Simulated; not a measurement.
Consider CH5BClGa.

Input

```
crystal:
  periodic: [false, false, false]
  atoms:
    - {symbol: C, position_ang: [0.146778, -0.842419, 2.385274]}
    - {symbol: B, position_ang: [-1.347507, -0.757688, 1.873744]}
    - {symbol: Cl, position_ang: [-1.463003, -1.496845, 0.003816]}
    - {symbol: Ga, position_ang: [-1.797514, 0.905828, -0.224638]}
    - {symbol: H, position_ang: [-1.710266, 0.452153, 1.687785]}
    - {symbol: H, position_ang: [-2.242627, -1.299546, 2.468820]}
    - {symbol: H, position_ang: [0.485429, -1.883640, 2.471156]}
    - {symbol: H, position_ang: [0.213538, -0.400210, 3.389974]}
    - {symbol: H, position_ang: [0.870631, -0.314426, 1.748592]}
basis:
  gaussian:
    orbitals: def2-TZVPD
magnetization:
  spin_polarized: false
  initial_magnetization: 0
hamiltonian:
  xc: pbe0
output: {forces: true, orbitals: {seedname: orbitals}}
```

Command:

```sh
dft run input.yaml --threads 2 --pin off --max-ram 4350MiB --events-out events.jsonl --progress --plain --runs-dir runs
```

Geometry: PBE0-D3(BJ)/pcseg-1.

Theory: isolated molecule in a Gaussian basis; Kohn-Sham density functional theory, functional PBE0.

Predict the electron density and electron localisation function between the atoms.

Answer. C–B (1.58 Å): ρ at the midpoint is about 1.4 e/Å³; the ELF peaks at about 0.95 between the atoms, as expected for a shared electron pair.
B–Cl (2.01 Å): ρ is about 0.8 e/Å³ halfway, with its minimum of 0.52 e/Å³ about 0.6 Å from B; the ELF peaks at about 0.85 between the atoms: a polar covalent bond.
C–H (1.10 Å): ρ at the midpoint is about 1.9 e/Å³; the ELF climbs to about 1 towards the hydrogen, as it does in any bond to H; an ordinary covalent bond to hydrogen.

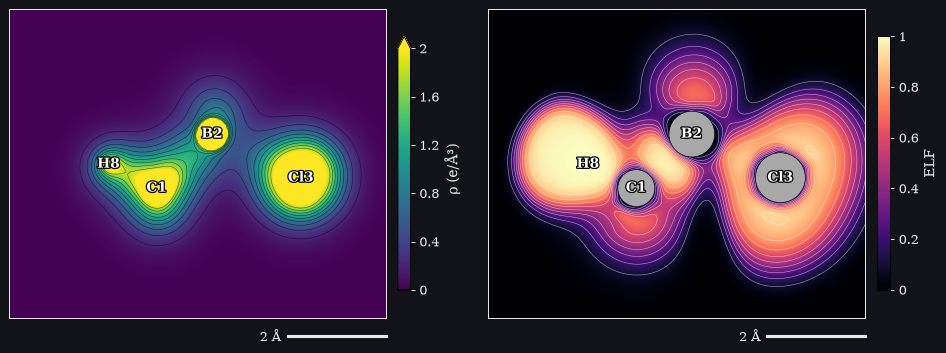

Computed electron density and electron localisation function on the plane of atoms C1, B2 and Cl3, in this order. Grey discs cover the atomic cores in the ELF map. 

Run time: the run behind this (9 atoms in its input) took 9.9 s of wall time on 2 threads of Arm Neoverse V1. The host was shared, and the program was a development build.
